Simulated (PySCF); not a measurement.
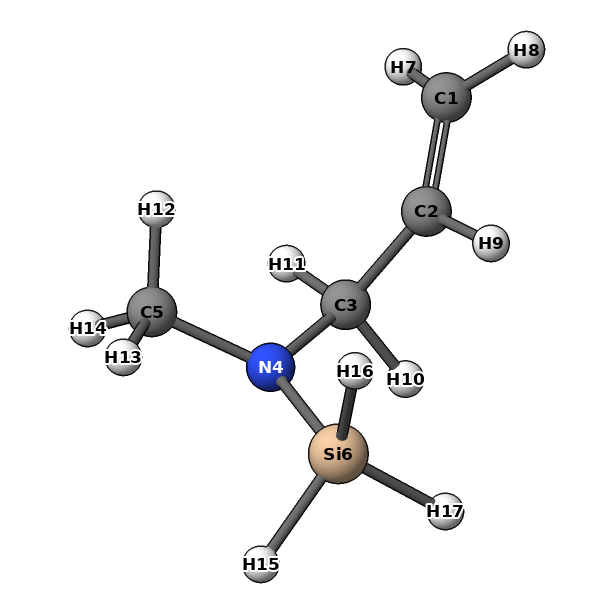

The questions are on isotropic NMR shieldings of the H atoms. Geometry: a frame of a GFN2-xTB molecular-dynamics simulation, not a minimum. Properties computed with GIAO PBE0/pcSseg-1 NMR shielding, non-relativistic, gas phase (PySCF 2.14.0).

Which H atom is the most shielded (lowest chemical shift)?

Answer. H11 (29.22 ppm).

Which H atom is the least shielded (highest chemical shift)?

Answer. H9 (24.80 ppm).

How wide is the range of H shifts?

Answer. 4.42 ppm.

List the isotropic NMR shieldings of the H atoms.

```
atom  σ (ppm)
  H7    26.25
  H8    25.29
  H9    24.80
 H10    26.58
 H11    29.22
 H12    28.08
 H13    28.00
 H14    28.93
 H15    26.08
 H16    25.46
 H17    25.87
```

Timing: the PBE0/pcSseg-1 NMR shielding run behind this (17 atoms in its input) took 49 s of wall time on one thread (processor not recorded).
